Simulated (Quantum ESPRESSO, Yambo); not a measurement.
A series of runs on GeH (chair-type functionalised monolayer).

The cell holds 4 atoms: 2 Ge and 2 H. Cell: a = 4.071 Å, b = 4.071 Å, c = 17.000 Å, α = 90.0°, β = 90.0°, γ = 120.0°. Vacuum lies along c.

```
Ge H
1.0
     4.07088    0.00000    0.00000
    -2.03544    3.52549    0.00000
     0.00000    0.00000   17.00000
Ge H
2 2
Direct
  0.33333 0.66667 0.52161
  0.66667 0.33333 0.47839
  0.33333 0.66667 0.61286
  0.66667 0.33333 0.38714
```

The structure was relaxed with PBE. The runs that relaxed it are not among those shown.

Binding of the lowest exciton below the direct gap on several meshes. Program: Yambo 5.3.0.

```csv
run,100 / in-plane k points,binding (eV)
21×21×1,0.2268,0.476
18×18×1,0.3086,0.517
12×12×1,0.6944,0.644
9×9×1,1.235,0.727
6×6×1,2.778,0.783
```

Fit the values against 100 / in-plane k points by a straight line and predict the withheld run, 15×15×1 (100 / in-plane k points = 0.4444). How good is the prediction?

Least squares: the means are x = 1.048 and y = 0.629 eV; Σ(x − x̄)(y − ȳ) = 0.4878 and Σ(x − x̄)² = 4.373, so the slope is 0.1115.

binding: 0.512 +0.1115 x eV, with an r.m.s. residual of 0.055 eV. It predicts 0.562 eV; the run gave 0.573 eV, a miss of +0.011 eV, 4 % of the range of the series. The miss is well under the scatter of the fit, which is partly luck.

With all rows in place the slope between neighbours lies between +0.03664 and +0.5056, so the series is no line and its intercept is not to be trusted; the two rows nearest to it give 0.361 eV.

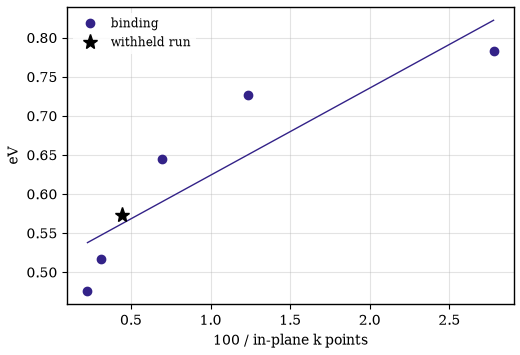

The fit and the withheld run.

Limits: not at the basis limit; no spin-orbit coupling.

Wall times in the study that this comes from, which may hold more runs than are used here (PBE, GeH, 4 atoms, cutoff 116 Ry), on shared hosts:

| program | run | k-mesh | bands | hardware | wall time |
| --- | --- | --- | --- | --- | --- |
| Quantum ESPRESSO's pw.x | SCF | 9×9×1 | – | 8 MPI ranks of Arm Neoverse V2 | 45 s |
| Quantum ESPRESSO's pw.x | states at fixed density | 9×9×1 | 52 | 8 MPI ranks of Arm Neoverse V2 | 23 s |
| Quantum ESPRESSO's pw.x | states at fixed density | 12×12×1 | 52 | 8 MPI ranks of Arm Neoverse V2 | 41 s |
| Quantum ESPRESSO's pw.x | states at fixed density | 15×15×1 | 52 | 8 MPI ranks of Arm Neoverse V2 | 52 s |
| Quantum ESPRESSO's pw.x | states at fixed density | 18×18×1 | 52 | 8 MPI ranks of Arm Neoverse V2 | 81 s |
| Quantum ESPRESSO's pw.x | states at fixed density | 21×21×1 | 52 | 8 MPI ranks of Arm Neoverse V2 | 89 s |

Each time is that of one step. Some steps read the files of earlier runs, which need not all be listed here.

[Paths, hosts, dates, memory and timing lines, banners, echoed tables and standing remarks are left out of the program output.]

[Logs are printed without paths, hosts, clocks, repeated set-up lines and the standing remarks that a program may print on its own settings, such as how far it seeks lower states.]

[Runs of the session that timed out or met a known fault of the program may be left out.]

[Hosts, paths, dates, database ids (printed as entryN), source tags and the programs' standing remarks are cut or masked in the printed files.]

[This study's Quantum ESPRESSO runs used version 7.5.]
